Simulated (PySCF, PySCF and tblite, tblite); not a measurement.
**C₅H₁₂GeN₂S: conformers and averaged spectra**

Aim: find the conformers of C₅H₁₂GeN₂S (`C[S][Ge@@H]1[NH][C@@H]2CC[N]1C2`), weigh them, and average their properties.

Computed with tblite 0.8.0 (tight binding) and PySCF 2.14.0 (DFT, with response routines of our own); each step states its level. Atoms count from 0 throughout.

### Step 1. The starting structure

21 atoms, charge 0, multiplicity 1; geometry from: UFF geometry.

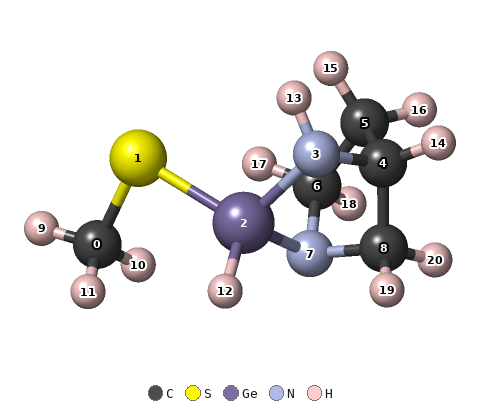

The starting geometry (carbon dark grey, sulfur yellow, germanium purple, nitrogen light blue, hydrogen pink), atoms numbered.

### Step 2. GFN2-xTB relaxation, conformer 1

What the job is given:

```
{"job": {"xc": "GFN2-xTB", "basis": "xTB", "kind": "relax"}, "charge": 0, "multiplicity": 1}
C      3.313100     0.357200    -0.222200
S      2.069800     0.756600    -1.511100
Ge     0.674900    -0.842500    -0.825100
N     -0.972400    -0.713600    -1.713300
C     -1.878200    -0.407300    -0.570700
C     -1.674100     1.035600    -0.089200
C     -0.466800     0.900100     0.869700
N     -0.062700    -0.519400     0.866000
C     -1.355900    -1.170900     0.638400
H      4.166900     1.042500    -0.326600
H      2.860500     0.497700     0.786000
H      3.652100    -0.689600    -0.336000
H      1.259000    -2.263200    -0.923000
H     -0.933100     0.076900    -2.381200
H     -2.937900    -0.628200    -0.825300
H     -1.456000     1.746100    -0.902800
H     -2.566600     1.389100     0.471300
H      0.368400     1.563900     0.589100
H     -0.774100     1.184600     1.910500
H     -1.260800    -2.262500     0.457600
H     -2.035000    -1.036400     1.524900
```

Started as:

```
$ OMP_NUM_THREADS=1 python ens_run.py task.json out
```

The driver reads the study from task.json and runs its stages one after another.

The log of the run:

```text
step      E/eV     max force
  0    -758.21589    0.945
  1    -758.31560    0.525
  2    -758.35468    0.425
  3    -758.36946    0.347
  4    -758.38218    0.321
  5    -758.39265    0.299
  6    -758.40595    0.308
  7    -758.41598    0.246
  8    -758.42443    0.220
  9    -758.43247    0.182
 10    -758.44083    0.249
 11    -758.44908    0.222
 12    -758.45665    0.277
 13    -758.46278    0.214
 14    -758.46720    0.170
 15    -758.46976    0.099
 16    -758.47117    0.088
 17    -758.47213    0.068
 18    -758.47287    0.058
 19    -758.47343    0.058
 20    -758.47383    0.052
 21    -758.47414    0.043
 22    -758.47443    0.049
 23    -758.47470    0.041
 24    -758.47496    0.045
 25    -758.47524    0.047
 26    -758.47551    0.054
 27    -758.47577    0.047
 28    -758.47600    0.038
 29    -758.47600    0.038
 30    -758.47610    0.028
 31    -758.47627    0.024
 32    -758.47630    0.024
 33    -758.47641    0.014
 34    -758.47645    0.013
 35    -758.47650    0.021
 36    -758.47654    0.027
 37    -758.47660    0.022
 38    -758.47665    0.016
 39    -758.47671    0.020
 40    -758.47677    0.020
 41    -758.47684    0.021
 42    -758.47692    0.017
 43    -758.47701    0.023
 44    -758.47710    0.026
 45    -758.47718    0.021
 46    -758.47725    0.019
 47    -758.47732    0.018
 48    -758.47738    0.027
 49    -758.47745    0.029
 50    -758.47752    0.022
 51    -758.47762    0.023
 52    -758.47773    0.025
 53    -758.47784    0.025
 54    -758.47795    0.024
 55    -758.47806    0.022
 56    -758.47820    0.028
 57    -758.47836    0.036
 58    -758.47851    0.032
 59    -758.47863    0.022
 60    -758.47872    0.018
 61    -758.47882    0.022
 62    -758.47892    0.029
 63    -758.47904    0.024
 64    -758.47915    0.026
 65    -758.47926    0.026
 66    -758.47937    0.022
 67    -758.47947    0.025
 68    -758.47958    0.024
 69    -758.47968    0.028
 70    -758.47979    0.024
 71    -758.47990    0.028
 72    -758.48001    0.027
 73    -758.48013    0.026
 74    -758.48028    0.034
 75    -758.48044    0.035
 76    -758.48060    0.025
 77    -758.48075    0.031
 78    -758.48091    0.032
 79    -758.48110    0.033
 80    -758.48133    0.036
 81    -758.48157    0.037
 82    -758.48176    0.029
 83    -758.48177    0.050
 84    -758.48200    0.039
 85    -758.48211    0.025
 86    -758.48242    0.027
 87    -758.48252    0.028
 88    -758.48268    0.025
 89    -758.48277    0.018
 90    -758.48284    0.019
 91    -758.48289    0.015
 92    -758.48296    0.017
 93    -758.48303    0.020
 94    -758.48311    0.022
 95    -758.48319    0.023
 96    -758.48325    0.018
 97    -758.48330    0.019
 98    -758.48335    0.022
 99    -758.48341    0.017
100    -758.48346    0.012
101    -758.48351    0.015
102    -758.48355    0.021
103    -758.48360    0.019
104    -758.48366    0.015
105    -758.48370    0.013
106    -758.48374    0.013
107    -758.48377    0.014
108    -758.48380    0.014
109    -758.48384    0.011
110    -758.48386    0.012
111    -758.48389    0.012
112    -758.48391    0.011
113    -758.48394    0.016
114    -758.48398    0.018
115    -758.48402    0.017
116    -758.48405    0.016
117    -758.48408    0.011
118    -758.48410    0.009
119    -758.48411    0.008
120    -758.48412    0.007
121    -758.48413    0.006
122    -758.48414    0.007
123    -758.48415    0.008
124    -758.48416    0.008
125    -758.48418    0.011
126    -758.48420    0.011
127    -758.48422    0.011
128    -758.48425    0.010
129    -758.48428    0.010
130    -758.48430    0.010
131    -758.48431    0.009
132    -758.48433    0.009
133    -758.48434    0.006
134    -758.48435    0.006
135    -758.48436    0.006
136    -758.48436    0.005
137    -758.48437    0.005
138    -758.48437    0.005
139    -758.48438    0.005
140    -758.48438    0.004
141    -758.48439    0.004
142    -758.48439    0.005
143    -758.48439    0.005
144    -758.48440    0.004
```

It took 1.4 s on 1 thread of INTEL XEON PLATINUM 8581C at 2.10GHz, shared host.

Relaxing gained 0.269 eV and moved the atoms by 0.28 Å on average (rms).

**GFN2-xTB relaxation, conformer 2**

What the job is given:

```
{"job": {"xc": "GFN2-xTB", "basis": "xTB", "kind": "relax"}, "charge": 0, "multiplicity": 1}
C      3.182500     0.602800    -0.885900
S      1.866500    -0.182700    -1.884600
Ge     0.798400    -0.960000    -0.081700
N     -0.867800    -1.662600    -0.554400
C     -1.780000    -0.776200     0.202100
C     -1.853200     0.578000    -0.520100
C     -0.616800     1.325000     0.046400
N      0.064300     0.398800     0.983800
C     -1.078800    -0.362000     1.489400
H      3.895300     1.093000    -1.562600
H      2.729200     1.374900    -0.221600
H      3.704100    -0.158000    -0.276200
H      1.623900    -1.952500     0.762700
H     -0.915800    -2.618200    -0.108500
H     -2.781400    -1.226600     0.355400
H     -1.790000     0.468000    -1.609900
H     -2.784300     1.116300    -0.243200
H      0.059400     1.668800    -0.756100
H     -0.948500     2.227200     0.617300
H     -0.773000    -1.228200     2.121700
H     -1.743200     0.291300     2.125800
```

The log of the run:

```text
step      E/eV     max force
  0    -758.13417    1.624
  1    -758.26070    0.588
  2    -758.29385    0.401
  3    -758.30869    0.341
  4    -758.31953    0.297
  5    -758.32965    0.260
  6    -758.34069    0.271
  7    -758.34983    0.207
  8    -758.35675    0.182
  9    -758.36245    0.158
 10    -758.36755    0.153
 11    -758.37173    0.138
 12    -758.37494    0.152
 13    -758.37730    0.106
 14    -758.37908    0.098
 15    -758.38038    0.091
 16    -758.38129    0.090
 17    -758.38195    0.071
 18    -758.38250    0.059
 19    -758.38297    0.078
 20    -758.38339    0.070
 21    -758.38377    0.046
 22    -758.38417    0.061
 23    -758.38464    0.067
 24    -758.38518    0.085
 25    -758.38570    0.065
 26    -758.38610    0.044
 27    -758.38640    0.046
 28    -758.38667    0.049
 29    -758.38691    0.044
 30    -758.38710    0.032
 31    -758.38710    0.032
 32    -758.38718    0.020
 33    -758.38734    0.019
 34    -758.38740    0.025
 35    -758.38754    0.030
 36    -758.38765    0.022
 37    -758.38779    0.021
 38    -758.38792    0.025
 39    -758.38808    0.027
 40    -758.38822    0.024
 41    -758.38835    0.024
 42    -758.38847    0.022
 43    -758.38859    0.028
 44    -758.38871    0.028
 45    -758.38883    0.025
 46    -758.38893    0.022
 47    -758.38904    0.023
 48    -758.38915    0.022
 49    -758.38926    0.030
 50    -758.38937    0.033
 51    -758.38950    0.031
 52    -758.38965    0.032
 53    -758.38982    0.027
 54    -758.39000    0.030
 55    -758.39017    0.031
 56    -758.39034    0.026
 57    -758.39051    0.028
 58    -758.39066    0.024
 59    -758.39078    0.027
 60    -758.39088    0.027
 61    -758.39098    0.023
 62    -758.39108    0.023
 63    -758.39117    0.020
 64    -758.39123    0.019
 65    -758.39128    0.017
 66    -758.39133    0.016
 67    -758.39138    0.017
 68    -758.39143    0.018
 69    -758.39148    0.017
 70    -758.39153    0.017
 71    -758.39157    0.017
 72    -758.39162    0.018
 73    -758.39165    0.016
 74    -758.39170    0.018
 75    -758.39175    0.025
 76    -758.39180    0.024
 77    -758.39184    0.017
 78    -758.39189    0.015
 79    -758.39195    0.021
 80    -758.39205    0.032
 81    -758.39218    0.036
 82    -758.39232    0.027
 83    -758.39244    0.022
 84    -758.39254    0.026
 85    -758.39263    0.022
 86    -758.39270    0.023
 87    -758.39277    0.022
 88    -758.39283    0.023
 89    -758.39291    0.025
 90    -758.39298    0.023
 91    -758.39302    0.016
 92    -758.39305    0.012
 93    -758.39308    0.013
 94    -758.39310    0.014
 95    -758.39311    0.012
 96    -758.39313    0.009
 97    -758.39314    0.008
 98    -758.39315    0.010
 99    -758.39317    0.010
100    -758.39318    0.012
101    -758.39320    0.013
102    -758.39322    0.015
103    -758.39325    0.019
104    -758.39329    0.025
105    -758.39335    0.029
106    -758.39343    0.028
107    -758.39349    0.020
108    -758.39354    0.015
109    -758.39358    0.018
110    -758.39364    0.024
111    -758.39370    0.024
112    -758.39376    0.016
113    -758.39380    0.015
114    -758.39383    0.018
115    -758.39387    0.022
116    -758.39391    0.020
117    -758.39395    0.016
118    -758.39397    0.016
119    -758.39400    0.020
120    -758.39404    0.018
121    -758.39406    0.013
122    -758.39408    0.009
123    -758.39410    0.011
124    -758.39411    0.015
125    -758.39413    0.015
126    -758.39415    0.010
127    -758.39417    0.010
128    -758.39419    0.011
129    -758.39421    0.017
130    -758.39424    0.021
131    -758.39427    0.017
132    -758.39429    0.009
133    -758.39430    0.008
134    -758.39431    0.008
135    -758.39432    0.005
136    -758.39433    0.004
137    -758.39433    0.003
```

Wall time 1.4 s (1 thread of INTEL XEON PLATINUM 8581C at 2.10GHz, shared host).

The energy fell by 0.260 eV, and the atoms moved 0.20 Å (root mean square).

### Step 3. GFN2-xTB relaxation, conformer 3

What the job is given:

```
{"job": {"xc": "GFN2-xTB", "basis": "xTB", "kind": "relax"}, "charge": 0, "multiplicity": 1}
C      3.395800    -0.649200     0.021600
S      2.012100    -1.451900    -0.865000
Ge     0.756900     0.371700    -0.845400
N      0.275600     0.878600     0.874100
C     -1.194600     0.736500     0.834100
C     -1.573500    -0.746300     0.844600
C     -1.450700    -1.140600    -0.645500
N     -1.009700     0.064300    -1.374600
C     -1.641900     1.104400    -0.581900
H      3.045000    -0.303700     1.026700
H      4.210100    -1.376600     0.152800
H      3.757100     0.213700    -0.565200
H      1.374200     1.558500    -1.617500
H      0.508400     1.886600     0.974900
H     -1.699300     1.334700     1.627400
H     -0.879200    -1.335700     1.498600
H     -2.612300    -0.874300     1.208300
H     -0.757700    -2.003600    -0.788100
H     -2.445700    -1.463200    -1.018600
H     -1.318300     2.133000    -0.882000
H     -2.761400     1.080200    -0.677500
```

The log of the run:

```text
step      E/eV     max force
  0    -758.13108    1.491
  1    -758.24936    0.481
  2    -758.27982    0.319
  3    -758.29324    0.279
  4    -758.30218    0.238
  5    -758.31073    0.197
  6    -758.31956    0.206
  7    -758.32621    0.175
  8    -758.33097    0.159
  9    -758.33515    0.153
 10    -758.33973    0.151
 11    -758.34447    0.148
 12    -758.34850    0.132
 13    -758.35125    0.138
 14    -758.35318    0.118
 15    -758.35486    0.119
 16    -758.35632    0.108
 17    -758.35746    0.066
 18    -758.35822    0.055
 19    -758.35876    0.067
 20    -758.35923    0.071
 21    -758.35970    0.045
 22    -758.36017    0.050
 23    -758.36061    0.053
 24    -758.36103    0.067
 25    -758.36144    0.048
 26    -758.36185    0.068
 27    -758.36226    0.067
 28    -758.36261    0.055
 29    -758.36285    0.042
 30    -758.36299    0.026
 31    -758.36299    0.026
 32    -758.36305    0.024
 33    -758.36322    0.025
 34    -758.36328    0.030
 35    -758.36342    0.027
 36    -758.36351    0.019
 37    -758.36359    0.022
 38    -758.36365    0.024
 39    -758.36373    0.021
 40    -758.36380    0.018
 41    -758.36386    0.016
 42    -758.36390    0.014
 43    -758.36395    0.017
 44    -758.36399    0.014
 45    -758.36404    0.017
 46    -758.36407    0.014
 47    -758.36411    0.013
 48    -758.36415    0.014
 49    -758.36419    0.017
 50    -758.36423    0.015
 51    -758.36428    0.016
 52    -758.36432    0.015
 53    -758.36436    0.013
 54    -758.36439    0.012
 55    -758.36441    0.014
 56    -758.36444    0.014
 57    -758.36446    0.012
 58    -758.36448    0.010
 59    -758.36450    0.011
 60    -758.36453    0.014
 61    -758.36455    0.013
 62    -758.36458    0.011
 63    -758.36460    0.011
 64    -758.36462    0.009
 65    -758.36464    0.012
 66    -758.36465    0.009
 67    -758.36466    0.007
 68    -758.36468    0.009
 69    -758.36469    0.011
 70    -758.36471    0.012
 71    -758.36473    0.010
 72    -758.36474    0.009
 73    -758.36475    0.009
 74    -758.36476    0.010
 75    -758.36478    0.008
 76    -758.36479    0.007
 77    -758.36480    0.008
 78    -758.36482    0.011
 79    -758.36484    0.013
 80    -758.36486    0.013
 81    -758.36488    0.009
 82    -758.36489    0.007
 83    -758.36491    0.008
 84    -758.36492    0.013
 85    -758.36494    0.016
 86    -758.36496    0.012
 87    -758.36498    0.012
 88    -758.36500    0.010
 89    -758.36502    0.011
 90    -758.36503    0.009
 91    -758.36504    0.009
 92    -758.36505    0.009
 93    -758.36506    0.009
 94    -758.36508    0.012
 95    -758.36510    0.010
 96    -758.36512    0.010
 97    -758.36514    0.012
 98    -758.36517    0.015
 99    -758.36520    0.016
100    -758.36523    0.017
101    -758.36527    0.016
102    -758.36532    0.017
103    -758.36537    0.021
104    -758.36544    0.020
105    -758.36549    0.016
106    -758.36554    0.018
107    -758.36558    0.019
108    -758.36563    0.022
109    -758.36569    0.025
110    -758.36576    0.020
111    -758.36576    0.038
112    -758.36586    0.027
113    -758.36591    0.023
114    -758.36608    0.028
115    -758.36615    0.029
116    -758.36629    0.025
117    -758.36637    0.021
118    -758.36645    0.023
119    -758.36649    0.025
120    -758.36654    0.029
121    -758.36661    0.016
122    -758.36669    0.022
123    -758.36674    0.023
124    -758.36681    0.025
125    -758.36687    0.018
126    -758.36693    0.016
127    -758.36699    0.019
128    -758.36708    0.024
129    -758.36714    0.032
130    -758.36719    0.038
131    -758.36728    0.019
132    -758.36735    0.018
133    -758.36745    0.019
134    -758.36752    0.020
135    -758.36760    0.022
136    -758.36767    0.019
137    -758.36780    0.031
138    -758.36796    0.043
139    -758.36821    0.047
140    -758.36847    0.049
141    -758.36864    0.048
142    -758.36900    0.051
143    -758.36934    0.043
144    -758.36985    0.042
145    -758.37028    0.049
146    -758.37087    0.055
147    -758.37135    0.046
148    -758.37131    0.084
149    -758.37174    0.055
150    -758.37196    0.029
151    -758.37213    0.025
152    -758.37253    0.030
153    -758.37268    0.035
154    -758.37310    0.043
155    -758.37351    0.045
156    -758.37390    0.035
157    -758.37412    0.040
158    -758.37428    0.033
159    -758.37446    0.031
160    -758.37462    0.028
161    -758.37475    0.022
162    -758.37486    0.022
163    -758.37498    0.021
164    -758.37507    0.023
165    -758.37516    0.023
166    -758.37526    0.022
167    -758.37536    0.024
168    -758.37546    0.026
169    -758.37556    0.022
170    -758.37567    0.020
171    -758.37578    0.020
172    -758.37587    0.019
173    -758.37595    0.018
174    -758.37603    0.020
175    -758.37613    0.022
176    -758.37624    0.024
177    -758.37635    0.027
178    -758.37646    0.026
179    -758.37656    0.026
180    -758.37665    0.020
181    -758.37673    0.022
182    -758.37682    0.024
183    -758.37694    0.030
184    -758.37707    0.028
185    -758.37719    0.024
186    -758.37730    0.023
187    -758.37742    0.027
188    -758.37757    0.026
189    -758.37773    0.029
190    -758.37787    0.030
191    -758.37799    0.033
192    -758.37816    0.037
193    -758.37840    0.038
194    -758.37889    0.049
195    -758.37915    0.049
196    -758.37946    0.050
197    -758.37983    0.055
198    -758.38028    0.051
199    -758.38084    0.065
200    -758.38115    0.089
201    -758.38124    0.091
202    -758.38192    0.060
203    -758.38223    0.072
204    -758.38267    0.071
205    -758.38323    0.066
206    -758.38388    0.070
207    -758.38457    0.049
208    -758.37555    0.504
209    -758.38518    0.042
210    -758.38560    0.041
211    -758.38252    0.420
212    -758.38677    0.036
213    -758.38745    0.041
214    -758.38218    0.505
215    -758.38837    0.042
216    -758.38901    0.058
217    -758.38465    0.502
218    -758.39022    0.070
219    -758.39100    0.085
220    -758.38655    0.532
221    -758.39245    0.079
222    -758.39332    0.101
223    -758.38904    0.508
224    -758.39501    0.094
225    -758.39597    0.101
226    -758.39307    0.466
227    -758.39813    0.079
228    -758.39924    0.088
229    -758.39650    0.471
230    -758.40147    0.061
231    -758.40255    0.083
232    -758.39859    0.442
233    -758.40440    0.062
234    -758.40527    0.070
235    -758.40495    0.301
236    -758.40701    0.057
237    -758.40761    0.065
238    -758.40847    0.164
239    -758.40934    0.055
240    -758.40987    0.043
241    -758.41064    0.059
242    -758.41102    0.043
243    -758.41129    0.041
244    -758.41191    0.036
245    -758.41208    0.037
246    -758.41231    0.036
247    -758.41258    0.029
248    -758.41289    0.035
249    -758.41308    0.028
250    -758.41322    0.025
251    -758.41332    0.019
252    -758.41339    0.014
253    -758.41344    0.016
254    -758.41348    0.013
255    -758.41352    0.009
256    -758.41355    0.009
257    -758.41358    0.012
258    -758.41361    0.012
259    -758.41363    0.013
260    -758.41366    0.012
261    -758.41369    0.011
262    -758.41373    0.013
263    -758.41376    0.013
264    -758.41380    0.012
265    -758.41383    0.011
266    -758.41386    0.011
267    -758.41390    0.016
268    -758.41394    0.016
269    -758.41397    0.014
270    -758.41400    0.014
271    -758.41402    0.010
272    -758.41404    0.012
273    -758.41406    0.009
274    -758.41407    0.010
275    -758.41409    0.010
276    -758.41410    0.009
277    -758.41411    0.007
278    -758.41412    0.004
279    -758.41412    0.005
280    -758.41412    0.005
281    -758.41413    0.005
282    -758.41413    0.004
283    -758.41413    0.004
```

Wall time 2.9 s (1 thread of INTEL XEON PLATINUM 8581C at 2.10GHz, shared host).

Relaxing gained 0.283 eV and moved the atoms by 0.86 Å on average (rms).

(Part 1 of 3 ends here.)

Hardware used for the timed runs behind this: one thread of Intel Xeon Platinum 8581C. The machines were shared with other jobs.
